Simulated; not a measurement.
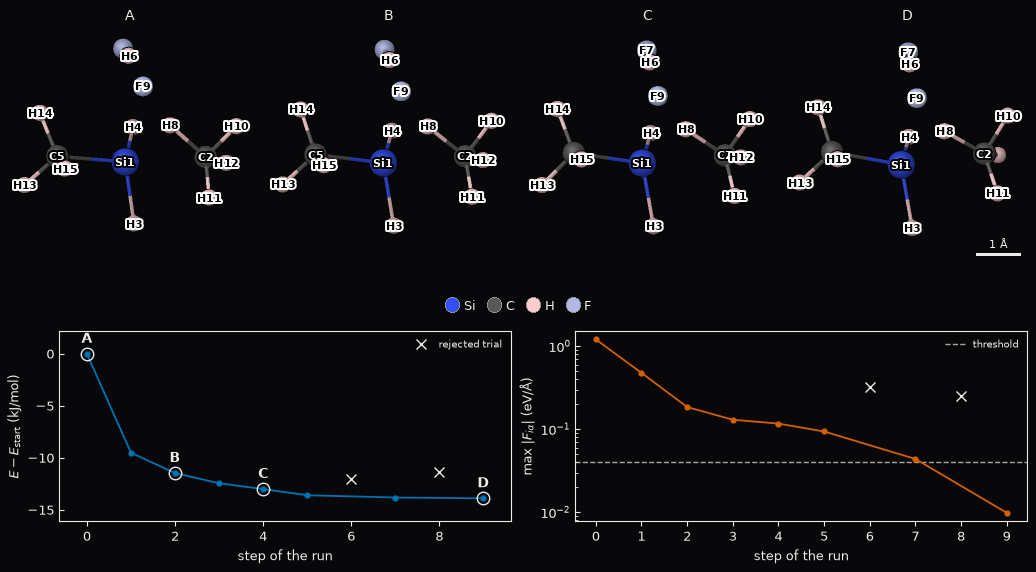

Frames of a constrained relaxation of C2H10F2Si, marked on the history of the run. Style: ball-and-stick. Shown at a tilt.

The reaction that was planned forms Si1–F7, H6–F9, C2–H8 and breaks Si1–C2, H6–F7, H8–F9 (atoms numbered from 1 in input order).

These are results of RKS PBE0-D4/def2-SVP, not measurements. (held fixed: the distance between atoms 1 (Si) and 7 (F), the distance between atoms 6 (H) and 9 (F), the distance between atoms 2 (C) and 8 (H), the distance between atoms 1 (Si) and 2 (C), the distance between atoms 6 (H) and 7 (F), the distance between atoms 8 (H) and 9 (F), counting from 1; force threshold 0.04 eV/Å; at most 150 steps)

> What happens along the run?

After 7 accepted moves (9 points after the start) the energy has fallen by 13.9 kJ/mol. The largest force component left free by the constraints goes from 1.2 to 0.0098 eV/Å. The line search rejected the trial steps at points 6, 8 of the run, counted from 0. The largest move after the best rigid fit is that of F9, 0.32 Å. By element the largest moves are F 0.32 Å, H 0.30 Å, C 0.13 Å, Si 0.11 Å. Some distances before and after: Si1–H8 2.150 → 2.057 Å, Si1–C5 1.887 → 1.854 Å, Si1–H4 1.449 → 1.481 Å, Si1–H3 1.475 → 1.494 Å. Bond angles that change, for instance: H10–C2–H11 107.4° → 111.4°, H8–C2–H12 141.7° → 137.7°, H4–Si1–C5 121.1° → 117.6°. Cost: 31 s on 8 threads of Intel Xeon @ 2.50GHz (shared host). From step 0 to 2: H10 moves most (0.16 Å), energy −11.5 kJ/mol. From step 2 to 4: H15 moves most (0.14 Å), energy −1.54 kJ/mol. From step 4 to 9: H11 moves most (0.11 Å), energy −0.89 kJ/mol.
